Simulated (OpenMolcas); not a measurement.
# A workflow on NO (nitric oxide)

We compute the energy (doublet NO, ROHF/ANO-R1), then a single-point energy (doublet NO, CASSCF(3,3)/ANO-R1), then the energy (doublet NO, CASPT2(3,3)/ANO-R1), then the energy (doublet NO, CASPT2(3,3)/ANO-R1) of NO. 

The calculation is run with OpenMolcas 26.06.

1 further run of the same task is left out (set aside as unsound or not needed).

## (1) The system as given

NO has 2 atoms, charge 0, and is taken as a doublet. As SMILES, `[N]=O`. Geometry: relaxed at PBE0-D4/def2-TZVP.

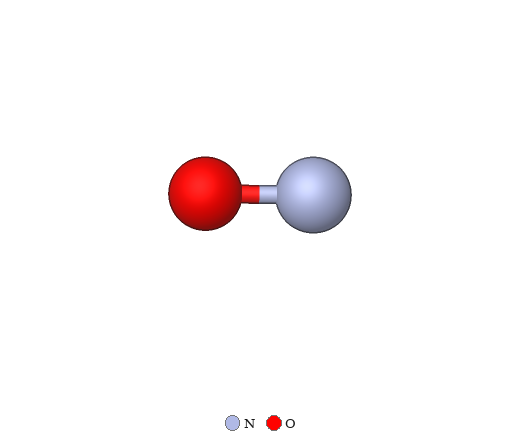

The structure, seen from a chosen angle (nitrogen light blue, oxygen red).

## (2) The energy at ROHF/ANO-R1 (sfX2C, RICD fitting, scramble 0.25) (run 1)

struct.xyz reads:

```xyz
2

N     -0.483620     0.177030    -0.243990
O      0.483620    -0.177030     0.243990
```

step1.inp reads:

```
>>> EXPORT MOLCAS_PRINT=2
&GATEWAY
Coord=struct.xyz
Basis=ANO-R1
Group=NoSym
RICD
&SEWARD
&SCF
UHF
Spin=2
Scramble=0.25
PrOrbitals=1 1
&RASSCF
FileOrb=$Project.UnaOrb
Spin=2
Nactel=1 0 0
Inactive=7
Ras2=1
OutOrbitals=Canonical
OrbListing=Nothing
```

On the command line:

```sh
$ export MOLCAS_MEM=1860
$ pymolcas step1.inp > step1.log
```

What it wrote:

```text
--- Start Module: gateway ---
[...]
--- Stop Module: gateway /rc=_RC_ALL_IS_WELL_ ---
[...]
      Basis functions           28
[...]
--- Start Module: scf ---
[...]
       Convergence after  19 Iterations
[...]
::    Total SCF energy                               -129.3604705318
[...]
      Total spin, S                                     0.5138411382
[...]
--- Stop Module: scf /rc=_RC_ALL_IS_WELL_ ---
[...]
--- Start Module: rasscf ---
[...]
      Number of active orbitals                  1
[...]
      Spin quantum number                      0.5
[...]
      Active orbitals                            1
[...]
      Number of CSFs                             1
[...]
      Number of root(s) required                 1
[...]
      Convergence after  8 iterations
[...]
      printout of CI-coefficients larger than  0.05 for root  1
      energy=    -129.353367
      conf/sym  1     Coeff  Weight
             1  u   1.00000 1.00000
      Natural orbitals and occupation numbers for root  1
      sym 1:   1.000000
      ************************************************************************************************************************
      *                                                    Final results                                                     *
[...]
::    RASSCF root number  1 Total energy:   -129.35336689
[...]
      Total electronic charge=   15.000000
      Total            charge=   -0.000000
[...]
      Dipole Moment (debye):
      Origin of the operator (angstrom)=    0.0321   -0.0118    0.0162
                   X= -2.7650E-01               Y=  1.0121E-01               Z= -1.3949E-01           Total=  3.2581E-01
      Quadrupole Moment (debye*angstrom):
[...]
--- Stop Module: rasscf /rc=_RC_ALL_IS_WELL_ ---
[...]
```

It took 3.6 s on 1 thread of Arm Neoverse V1, shared host; peak memory 0.081 GiB.

## (3) The energy at CASSCF(3,3)/ANO-R1 (sfX2C, RICD fitting) (run 2)

struct.xyz is that of step 2.

step2.input reads:

```
&GATEWAY
 Coord=struct.xyz
 Basis=ANO-R1
 Group=NoSym
 RICD

&SEWARD

&RASSCF
 FileOrb=$CurrDir/step1.RasOrb
 Spin=2
 Nactel=3 0 0
 Inactive=6
 Ras2=3
 OrbListing=Nothing
 OrbAppear=Compact
```

On the command line:

```sh
$ export MOLCAS_MEM=1860
$ pymolcas step2.input > step2.log
```

What it wrote:

```text
--- Start Module: gateway ---
[...]
--- Stop Module: gateway /rc=_RC_ALL_IS_WELL_ ---
--- Start Module: seward ---
[...]
      Basis functions           28
--- Stop Module: seward /rc=_RC_ALL_IS_WELL_ ---
--- Start Module: rasscf ---
[...]
      Number of active orbitals                  3
[...]
      Spin quantum number                      0.5
[...]
      Active orbitals                            3
[...]
      Number of CSFs                             8
[...]
      Number of root(s) required                 1
[...]
      Convergence after 15 iterations
[...]
      printout of CI-coefficients larger than  0.05 for root  1
      energy=    -129.392131
      conf/sym  111     Coeff  Weight
             1  2u0  -0.97863 0.95773
             8  0u2  -0.20280 0.04113
      Natural orbitals and occupation numbers for root  1
      sym 1:   1.916599   1.000000   0.083401
      ************************************************************************************************************************
      *                                                    Final results                                                     *
[...]
::    RASSCF root number  1 Total energy:   -129.39213116
[...]
      Total electronic charge=   15.000000
      Total            charge=   -0.000000
[...]
      Dipole Moment (debye):
      Origin of the operator (angstrom)=    0.0321   -0.0118    0.0162
                   X= -4.5316E-02               Y=  1.6588E-02               Z= -2.2861E-02           Total=  5.3398E-02
      Quadrupole Moment (debye*angstrom):
[...]
--- Stop Module: rasscf /rc=_RC_ALL_IS_WELL_ ---
[...]
```

Wall time 2.5 s (1 thread of Arm Neoverse V1, shared host); peak memory 0.083 GiB.

## (4) A single-point energy at CASPT2(3,3)/ANO-R1 (sfX2C, RICD fitting, ipea shift 0.25 Eh, pt2 variant SS) (run 3)

struct.xyz is that of step 3.

step3.inp reads:

```
* NO CASPT2

&GATEWAY
 Coord = struct.xyz
 Basis = ANO-R1
 Group = NoSym
 RICD

&SEWARD

&RASSCF
 FileOrb = $CurrDir/step2.RasOrb
 Spin = 2
 Nactel = 3 0 0
 Inactive = 6
 Ras2 = 3
 OrbListing = Nothing
 OrbAppear = Compact

&CASPT2
 Imaginary = 0.2
```

On the command line:

```sh
$ export MOLCAS_MEM=1860
$ pymolcas step3.inp > step3.log
```

What it wrote:

```text
--- Start Module: gateway ---
[...]
--- Stop Module: gateway /rc=_RC_ALL_IS_WELL_ ---
[...]
      Basis functions           28
[...]
--- Start Module: rasscf ---
[...]
      Number of active orbitals                  3
[...]
      Spin quantum number                      0.5
[...]
      Active orbitals                            3
[...]
      Number of CSFs                             8
[...]
      Number of root(s) required                 1
[...]
      Convergence after  4 iterations
[...]
      printout of CI-coefficients larger than  0.05 for root  1
      energy=    -129.392131
      conf/sym  111     Coeff  Weight
             1  2u0  -0.97863 0.95772
             8  0u2  -0.20280 0.04113
      Natural orbitals and occupation numbers for root  1
      sym 1:   1.916595   1.000000   0.083405
      ************************************************************************************************************************
      *                                                    Final results                                                     *
[...]
::    RASSCF root number  1 Total energy:   -129.39213117
[...]
      Total electronic charge=   15.000000
      Total            charge=   -0.000000
[...]
      Dipole Moment (debye):
      Origin of the operator (angstrom)=    0.0321   -0.0118    0.0162
                   X= -4.5219E-02               Y=  1.6553E-02               Z= -2.2812E-02           Total=  5.3283E-02
      Quadrupole Moment (debye*angstrom):
[...]
--- Stop Module: rasscf /rc=_RC_ALL_IS_WELL_ ---
--- Start Module: caspt2 ---
[...]
      E2 (Variational):          -0.2769492612
      Total energy:            -129.6690804277
[...]
      Reference weight:           0.92428
[...]
::    CASPT2 Root  1     Total energy:   -129.66908043
[...]
--- Stop Module: caspt2 /rc=_RC_ALL_IS_WELL_ ---
[...]
```

Wall time 2.4 s (1 thread of Arm Neoverse V1, shared host); peak memory 0.083 GiB.

## (5) The distorted shape: the energy at CASPT2(3,3)/ANO-R1 (sfX2C, RICD fitting, ipea shift 0.25 Eh, pt2 variant SS) (run 4)

step4.inp reads:

```
* NO CASPT2
>>> EXPORT MOLCAS_PRINT=2

&GATEWAY
 Coord
 2
 angstrom
 N       -0.725438       0.265548      -0.365989
 O        0.483620      -0.177030       0.243990
 Basis = ANO-R1
 Group = NoSym
 RICD

&SEWARD

&RASSCF
 FileOrb = $CurrDir/step2.RasOrb
 Spin = 2
 Nactel = 3 0 0
 Inactive = 6
 Ras2 = 3
 OrbListing = Nothing
 OrbAppear = Compact

&CASPT2
 Imaginary = 0.2
```

On the command line:

```sh
$ export MOLCAS_MEM=1860
$ pymolcas step4.inp > step4.log
```

What it wrote:

```text
--- Start Module: gateway ---
[...]
--- Stop Module: gateway /rc=_RC_ALL_IS_WELL_ ---
[...]
      Basis functions           28
[...]
--- Start Module: rasscf ---
[...]
      Number of active orbitals                  3
[...]
      Spin quantum number                      0.5
[...]
      Active orbitals                            3
[...]
      Number of CSFs                             8
[...]
      Number of root(s) required                 1
[...]
      Convergence after 18 iterations
[...]
      printout of CI-coefficients larger than  0.05 for root  1
      energy=    -129.323611
      conf/sym  111     Coeff  Weight
             1  2u0  -0.91160 0.83101
             4  udu  -0.15872 0.02519
             6  uud  -0.09164 0.00840
             8  0u2  -0.36797 0.13540
      Natural orbitals and occupation numbers for root  1
      sym 1:   1.695602   1.000000   0.304398
      ************************************************************************************************************************
      *                                                    Final results                                                     *
[...]
::    RASSCF root number  1 Total energy:   -129.32361124
[...]
      Total electronic charge=   15.000000
      Total            charge=   -0.000000
[...]
      Dipole Moment (debye):
      Origin of the operator (angstrom)=   -0.0808    0.0296   -0.0407
                   X= -4.6267E-01               Y=  1.6936E-01               Z= -2.3342E-01           Total=  5.4519E-01
      Quadrupole Moment (debye*angstrom):
[...]
--- Stop Module: rasscf /rc=_RC_ALL_IS_WELL_ ---
[...]
--- Start Module: caspt2 ---
[...]
      E2 (Variational):          -0.2778255967
      Total energy:            -129.6014368375
[...]
      Reference weight:           0.91195
[...]
::    CASPT2 Root  1     Total energy:   -129.60143684
[...]
--- Stop Module: caspt2 /rc=_RC_ALL_IS_WELL_ ---
[...]
```

It took 2.7 s on 1 thread of Arm Neoverse V1, shared host; peak memory 0.083 GiB.

## (6) The series

```csv
run,level,scramble,active rule,partner,energy (Eh),dipole moment (D) of the reference,wall time
1,"ROHF/ANO-R1 (sfX2C, RICD fitting, scramble 0.25)",0.25,–,base,-129.353367,0.33,3.6 s
2,"CASSCF(3,3)/ANO-R1 (sfX2C, RICD fitting)",–,frontier window,base,–,–,2.5 s
3,"CASPT2(3,3)/ANO-R1 (sfX2C, RICD fitting, ipea shift 0.25 Eh, pt2 variant SS)",–,frontier window,base,–,–,2.4 s
4,"CASPT2(3,3)/ANO-R1 (sfX2C, RICD fitting, ipea shift 0.25 Eh, pt2 variant SS)",–,frontier window,N1–O2 1.42 Å,–,–,2.7 s
```

## (7) Results

| quantity | value |
| --- | --- |
| run 1, ROHF/ANO-R1: total energy | -129.35337 Eh |
| run 1, ROHF/ANO-R1: dipole moment | 0.33 D |

All runs together took 11 s, the longest 3.6 s. 3 of the 4 runs ended normally but are set aside, since settings or state are in doubt.
